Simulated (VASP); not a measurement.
# A slab model of Al(100), strained, part 2 of 3

Wanted: how Al(100), strained relaxes, and what it costs to take an electron out.

VASP 6.6.1; PBE; plane waves and PAW (Al).

So far. Step 2 (Surface relaxation): The run ended after 3 ionic steps, 0.002 eV below its first step, once the forces on the free atoms met EDIFFG = -0.03.

## Step 3: Potential and states of the slab

A static run writes the electrostatic potential without exchange and correlation (LVHAR), which is flat in the vacuum and gives the level to count from. The dipole correction cancels the field that unlike faces would set up across the vacuum.

INCAR reads:

```
SYSTEM = Al
PREC = Normal
ENCUT = 300
EDIFF = 1E-06
NELM = 120
ISMEAR = -1
SIGMA = 0.1
LREAL = .FALSE.
ALGO = Fast
GGA = PE
NBANDS = 32
LORBIT = 11
LWAVE = .FALSE.
LCHARG = .TRUE.
IDIPOL = 3
LDIPOL = .TRUE.
DIPOL = 0.5 0.5 0.5
LVHAR = .TRUE.
LVACPOTAV = .TRUE.
LELF = .TRUE.
NEDOS = 1500
```

POSCAR reads:

```
Al
1.0
    3.9880822500      0.0000000000      0.0000000000
    0.0000000000      3.9880822500      0.0000000000
    0.0000000000      0.0000000000     24.1503384518
Al
8
Direct
    0.0000000000      0.5000000000      0.3723817236
    0.5000000000      0.0000000000      0.3723817236
    0.0000000000      0.0000000000      0.4578931470
    0.5000000000      0.5000000000      0.4578931470
    0.0000000000      0.5000000000      0.5421068530
    0.5000000000      0.0000000000      0.5421068530
    0.0000000000      0.0000000000      0.6276182764
    0.5000000000      0.5000000000      0.6276182764
```

KPOINTS reads:

```
Automatic mesh
0
Gamma
8 8 1
0 0 0
```

KPOINTS_OPT reads:

```
Line mode
14
Line-mode
Reciprocal
  0.50000000   0.50000000   0.00000000 M
  0.00000000   0.00000000   0.00000000 GAMMA

  0.00000000   0.00000000   0.00000000 GAMMA
  0.00000000   0.50000000   0.00000000 X

  0.00000000   0.50000000   0.00000000 X
  0.50000000   0.50000000   0.00000000 M
```

PAW data sets: Al (PBE family, release 64).

Command:

```
mpirun -np 4 vasp_std
```

Output:

```text
[banner, memory and clock lines left out]
running    4 mpi-ranks, on    1 nodes
 distrk:  each k-point on    4 cores,    1 groups
 distr:  one band on    1 cores,    4 groups

 POSCAR found type information on POSCAR Al
 POSCAR found :  1 types and       8 ions
 LDA part: xc-table for (Slater+PW92), standard interpolation
 POSCAR, INCAR and KPOINTS ok, starting setup
 FFT: planning ... GRIDC
 FFT: planning ... GRID_SOFT
 FFT: planning ... GRID
 WAVECAR not read
 entering main loop
       N       E                     dE             d eps       ncg     rms          rms(c)
DAV:   1     0.360318060270E+02    0.36032E+02   -0.52861E+03   960   0.345E+02
DAV:   2    -0.265504865648E+02   -0.62582E+02   -0.59513E+02  1288   0.817E+01
DAV:   3    -0.293108964899E+02   -0.27604E+01   -0.27039E+01  1216   0.159E+01
DAV:   4    -0.294320031641E+02   -0.12111E+00   -0.12106E+00  1496   0.388E+00
DAV:   5    -0.294344407989E+02   -0.24376E-02   -0.24375E-02  1416   0.482E-01    0.419E+00
RMM:   6    -0.283555129771E+02    0.10789E+01   -0.15059E-01  1071   0.744E-01    0.228E+00
RMM:   7    -0.282195251497E+02    0.13599E+00   -0.10922E-01  1127   0.694E-01    0.114E+00
RMM:   8    -0.281687726052E+02    0.50753E-01   -0.57915E-02  1206   0.576E-01    0.308E-01
RMM:   9    -0.281642811442E+02    0.44915E-02   -0.71842E-03  1216   0.274E-01    0.117E-01
RMM:  10    -0.281623027788E+02    0.19784E-02   -0.28825E-03  1255   0.166E-01    0.744E-02
RMM:  11    -0.281628452033E+02   -0.54242E-03   -0.13988E-03  1277   0.110E-01    0.304E-02
RMM:  12    -0.281641566165E+02   -0.13114E-02   -0.50716E-04  1274   0.672E-02    0.152E-02
RMM:  13    -0.281646030981E+02   -0.44648E-03   -0.13752E-04  1351   0.381E-02    0.274E-02
RMM:  14    -0.281648106327E+02   -0.20753E-03   -0.34812E-05  1278   0.189E-02    0.196E-02
RMM:  15    -0.281650002508E+02   -0.18962E-03   -0.19049E-05  1262   0.125E-02    0.118E-02
RMM:  16    -0.281650928193E+02   -0.92569E-04   -0.79462E-06  1251   0.807E-03    0.533E-03
RMM:  17    -0.281650887764E+02    0.40429E-05   -0.29509E-06  1112   0.495E-03    0.311E-03
RMM:  18    -0.281651123975E+02   -0.23621E-04   -0.14529E-06  1040   0.333E-03    0.973E-04
RMM:  19    -0.281651354069E+02   -0.23009E-04   -0.14346E-06  1046   0.272E-03    0.146E-03
RMM:  20    -0.281651443322E+02   -0.89254E-05   -0.49963E-07  1021   0.184E-03    0.499E-04
RMM:  21    -0.281651465768E+02   -0.22445E-05   -0.10652E-07   876   0.130E-03    0.243E-04
RMM:  22    -0.281651467842E+02   -0.20743E-06   -0.37404E-08   709   0.967E-04
|                                                                             |
|           W    W    AA    RRRRR   N    N  II  N    N   GGGG   !!!           |
|           W    W   A  A   R    R  NN   N  II  NN   N  G    G  !!!           |
|           W    W  A    A  R    R  N N  N  II  N N  N  G       !!!           |
|           W WW W  AAAAAA  RRRRR   N  N N  II  N  N N  G  GGG   !            |
|           WW  WW  A    A  R   R   N   NN  II  N   NN  G    G                |
|           W    W  A    A  R    R  N    N  II  N    N   GGGG   !!!           |
|                                                                             |
|     Did not find any points to average over, which means that no vacuum     |
|     field-free region was found. Please increase the size of  your cell     |
|     in the dimension of the dipole correction to obtain accurate            |
|     workfunction values.                                                    |
|                                                                             |

   1 F= -.28165147E+02 E0= -.28111298E+02  d E =-.107697E+00
 Start KPOINTS_OPT (optional k-point list driver)
k-point batch [1-15\42]
       N       E                     dE             ncg
DAV:   1    -0.527068001695E+03   -0.51016E+04      960
DAV:   2    -0.141325852024E+04   -0.88619E+03     1256
DAV:   3    -0.145302788156E+04   -0.39769E+02     1224
DAV:   4    -0.145434516393E+04   -0.13173E+01     1392
DAV:   5    -0.145438319258E+04   -0.38029E-01     1352
DAV:   6    -0.145438536510E+04   -0.21725E-02     1504
DAV:   7    -0.145438542021E+04   -0.55116E-04     1328
DAV:   8    -0.145438542312E+04   -0.29034E-05     1008
DAV:   9    -0.145438542327E+04   -0.15541E-06      800
[...]
k-point batch [31-42\42]
       N       E                     dE             ncg
DAV:   1     0.785750638323E+03   -0.71428E+04      768
DAV:   2     0.116024176154E+03   -0.66973E+03     1032
DAV:   3     0.891010275979E+02   -0.26923E+02     1024
DAV:   4     0.880190676862E+02   -0.10820E+01     1144
DAV:   5     0.879955878323E+02   -0.23480E-01     1088
DAV:   6     0.879939798963E+02   -0.16079E-02     1224
DAV:   7     0.879939461573E+02   -0.33739E-04     1072
DAV:   8     0.879939442611E+02   -0.18962E-05      824
DAV:   9     0.879939441530E+02   -0.10808E-06      608
```

Run time: 23 s. Hardware: 4 MPI ranks of Intel Xeon 6975P-C (Granite Rapids), shared host; peak memory 0.55 GiB.

From OUTCAR (step 3):

```text
 Found     15 irreducible k-points:

   k-points           NKPTS =     15   k-points in BZ     NKDIM =     15   number of bands    NBANDS=     32

   NELECT =      24.0000    total number of electrons

 E-fermi :  -0.0283

 k-point     1 :       0.0000    0.0000    0.0000
  band No.  band energies     occupation
    ...
      7      -2.1622      2.00000
      8      -1.0775      1.99994
      9      -1.0775      1.99994
     10      -0.9208      1.99973
     11      -0.9208      1.99973
     12       0.5001      0.01010
     13       0.5001      0.01010
     14       0.8397      0.00034
     15       0.8397      0.00034
     16       1.2473      0.00001
    ...

 k-point     2 :       0.1250    0.0000    0.0000
  band No.  band energies     occupation
    ...
      7      -2.2146      2.00000
      8      -2.0270      2.00000
      9      -0.9446      1.99979
     10      -0.7539      1.99859
     11      -0.5407      1.98817
     12       0.5327      0.00729
     13       0.9302      0.00014
     14       0.9723      0.00009
     15       1.3803      0.00000
     16       1.9982      0.00000
    ...

  Total       -1.6089721     -1.6089721      0.1331203      0.0000000      0.0000000      0.0000000
  in kB       -6.7113157     -6.7113157      0.5552691      0.0000000      0.0000000      0.0000000
  external PRESSURE =      -4.2891208 kB  Pullay stress =       0.0000000 kB

 POSITION                                       TOTAL-FORCE (eV/Angst)
 -----------------------------------------------------------------------------------
      0.00000      1.99404      8.99314         0.000000     -0.000000     -0.016330
      1.99404      0.00000      8.99314        -0.000000     -0.000000     -0.016330
      0.00000      0.00000     11.05827         0.000000      0.000000     -0.010612
      1.99404      1.99404     11.05827        -0.000000      0.000000     -0.010612
      0.00000      1.99404     13.09206         0.000000      0.000000      0.010612
      1.99404      0.00000     13.09206        -0.000000     -0.000000      0.010612
      0.00000      0.00000     15.15719         0.000000      0.000000      0.016330
      1.99404      1.99404     15.15719         0.000000      0.000000      0.016330
 -----------------------------------------------------------------------------------
    total drift:                               -0.000000     -0.000000      0.000000

  FREE ENERGIE OF THE ION-ELECTRON SYSTEM (eV)
  ---------------------------------------------------
  free  energy   TOTEN  =       -28.1651467842 eV

  energy  without entropy=      -28.0574496294  energy(sigma->0) =      -28.11129821

 vacuum level on the upper side and lower side of the slab         4.240         4.240

[... 9 parts as in an earlier step ...]

[... 6 further parts left out ...]
```

This step gave:

- electronic cycles: 22
- Fermi energy: -0.0283 eV
- DOS at the Fermi level: 3.270 states/eV/cell
- vacuum levels: 4.24, 4.24 eV
- work functions of the upper and lower face: 4.268, 4.268 eV

The electronic bands at the labelled points (eV, zero at the Fermi level; # counts the bands kept):

| point | #8 | #9 | #10 | #11 | #12 | #13 | #14 | #15 |
| --- | --- | --- | --- | --- | --- | --- | --- | --- |
| M | -4.77 | -2.77 | -2.77 | -2.77 | -2.77 | -0.02 | -0.02 | -0.02 |
| Γ | -1.05 | -1.05 | -0.89 | -0.89 | 0.53 | 0.53 | 0.87 | 0.87 |
| X | -2.22 | -0.19 | -0.19 | 0.02 | 0.02 | 1.08 | 1.08 | 1.35 |
| M | -4.77 | -2.77 | -2.77 | -2.77 | -2.77 | -0.02 | -0.02 | -0.02 |

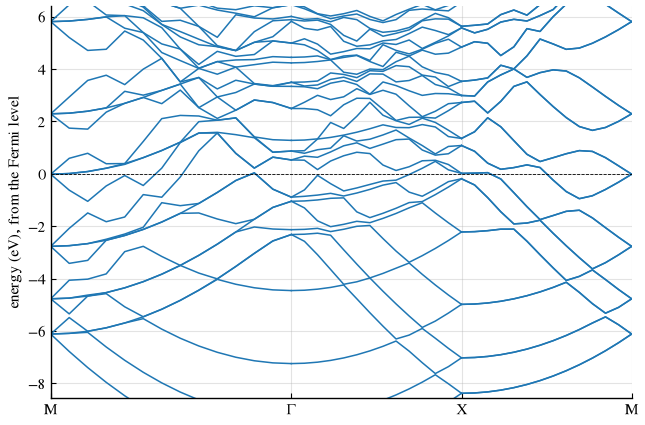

Electronic bands along the path.

The density of states has structure finer than the step of the table below, so its rows give means over 1 eV, whole bins alone (the curve runs from -11.7 to 7.91 eV). Peaks (eV: height): total -2.1: 4.68, -0.4: 4.52, 1.0: 5.44, 2.4: 5.45, 4.7: 6.39, 5.7: 7.31, 6.7: 6.93; Al s -7.0: 0.577, -5.7: 0.520, -4.3: 0.424, -3.6: 0.643, -2.1: 0.502, -0.9: 0.422, 1.0: 0.427; Al p -2.1: 0.668, -0.4: 0.710, 1.0: 0.860, 2.4: 0.833, 4.3: 0.897, 5.7: 0.972, 6.7: 1.02.

Means over bins of 0.077 eV. The density of states by energy, zero at the Fermi level; means over each step; values in states/eV/cell:

| energy (eV) | total | Al s | Al p |
| --- | --- | --- | --- |
| -11 | 0.137 | 0.0360 | 0.00130 |
| -10 | 0.648 | 0.164 | 0.0134 |
| -9 | 1.24 | 0.292 | 0.0453 |
| -8 | 1.39 | 0.303 | 0.0745 |
| -7 | 2.05 | 0.413 | 0.141 |
| -6 | 2.03 | 0.375 | 0.172 |
| -5 | 2.10 | 0.355 | 0.207 |
| -4 | 2.90 | 0.450 | 0.308 |
| -3 | 2.53 | 0.349 | 0.301 |
| -2 | 3.80 | 0.413 | 0.545 |
| -1 | 3.25 | 0.290 | 0.492 |
| 0 | 3.39 | 0.271 | 0.528 |
| 1 | 4.24 | 0.346 | 0.642 |
| 2 | 3.83 | 0.292 | 0.541 |
| 3 | 4.34 | 0.315 | 0.623 |
| 4 | 5.54 | 0.352 | 0.793 |
| 5 | 5.75 | 0.267 | 0.672 |
| 6 | 6.05 | 0.269 | 0.795 |
| 7 | 5.76 | 0.213 | 0.844 |

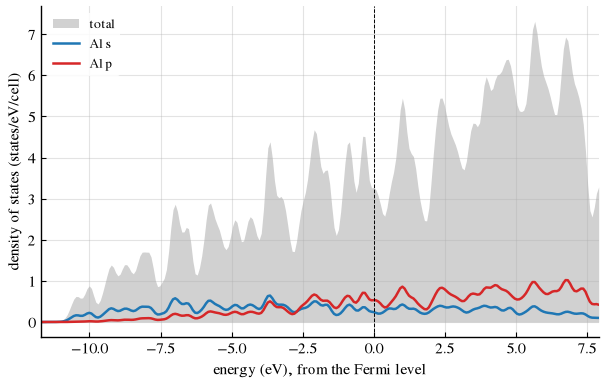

Density of states against energy.

The planar average of the electrostatic potential oscillates, so the rows of the table below give means over windows of 2.5 Å about each position, cut where the curve ends. Its maxima inside the range that stand out by 2 % of the span (Å: eV): 10.1: -1.81, 12.1: -1.96, 14.1: -1.81. Its minima: 8.9: -15.5, 11.1: -15.8, 13.1: -15.8, 15.2: -15.5.

Zero at the Fermi level. Table of planar average of the electrostatic potential by height; means over each step:

| height (Å) | planar average of the electrostatic potential (eV) |
| --- | --- |
| 0.0 | 4.27 |
| 2.5 | 4.27 |
| 5.0 | 4.26 |
| 7.5 | 0.769 |
| 10.0 | -9.15 |
| 12.5 | -8.37 |
| 15.0 | -6.63 |
| 17.5 | 3.76 |
| 20.0 | 4.27 |
| 22.5 | 4.27 |

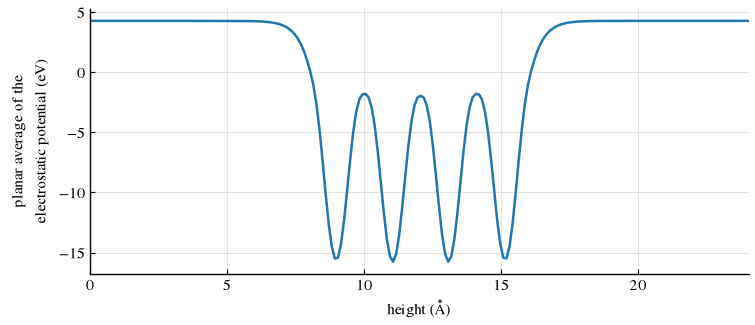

Planar average of the electrostatic potential, plotted against height.

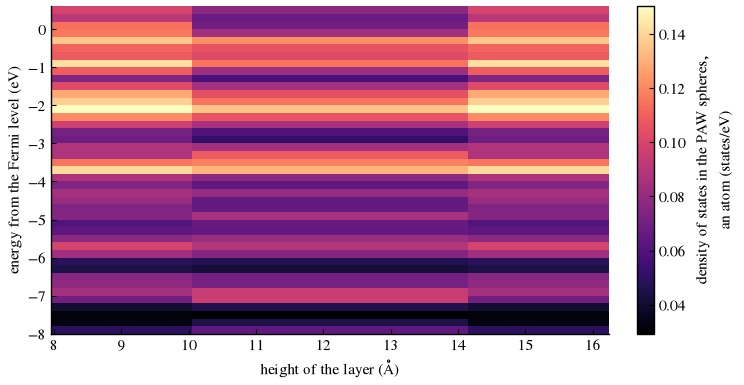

Density of states in the PAW spheres, an atom over height of the layer and energy from the Fermi level.

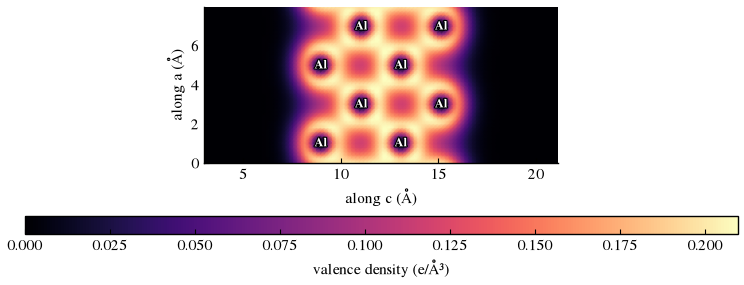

Valence density in the ca plane at fractional y = 0.000, with atoms of Al within 0.2 Å of it. It is the smooth field of the valence electrons, not physical close to the nuclei. The map starts off the cell's origin, so that atoms lie inside it. The far vacuum is left out of the map.

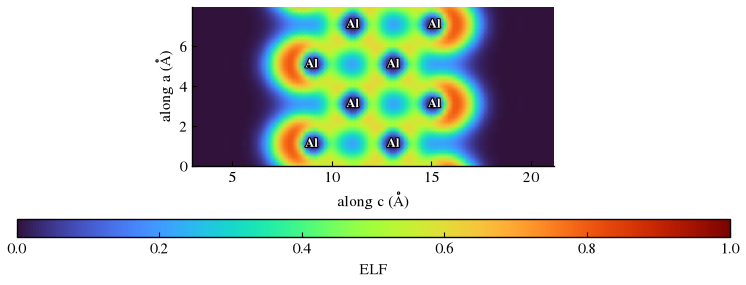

ELF in the ca plane at fractional y = 0.000, with atoms of Al within 0.2 Å of it. It is the smooth field of the valence electrons, not physical close to the nuclei. The map starts off the cell's origin, so that atoms lie inside it. The far vacuum is left out of the map.

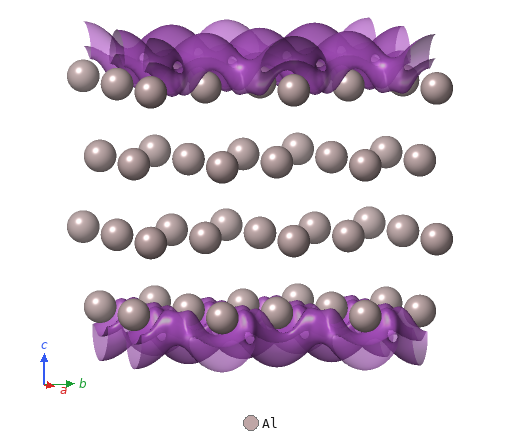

Surface of ELF = 0.73. 2×2×1 cells are drawn.

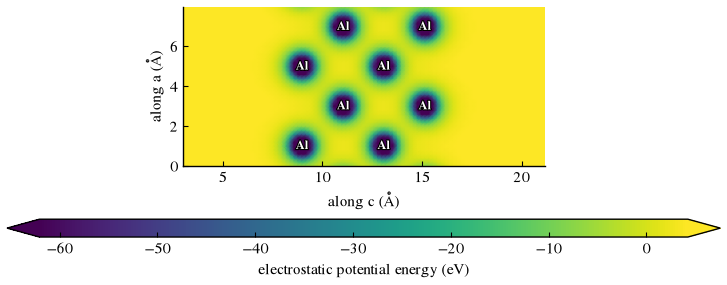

Electrostatic potential energy in the ca plane at fractional y = 0.000, with atoms of Al within 0.2 Å of it. With pseudopotentials it is smooth inside the atoms' cores, unlike the true potential. The map starts off the cell's origin, so that atoms lie inside it. The far vacuum is left out of the map.

The map of layer states is cut here 0.5 eV above the Fermi level, so it leaves out the states above that.

The vacuum level lies 4.27 eV above the Fermi level at the upper face; both faces agree, as the slab has next to no dipole.

The program found no field-free point at its default tolerance, but its printed level agrees with the flat part of the planar average.

On this mesh the fine structure of the density of states is sampling noise, and high empty states may be cut by the number of bands.

(Part 2 of 3 ends here.)

[Lines on the potential files, build, host, timing and source positions are cut from VASP's logs without a mark.]

[Logs are printed without paths, hosts, clocks, repeated set-up lines and the standing remarks that a program may print on its own settings, such as how far it seeks lower states.]

[Hosts, paths, dates, database ids (printed as entryN), source tags and the programs' standing remarks are cut or masked in the printed files.]

[Runs that stopped without an error message from VASP are left out.]

[In band tables of VASP the shares of atoms and orbitals are scaled to a sum of 1 inside the atoms' spheres.]
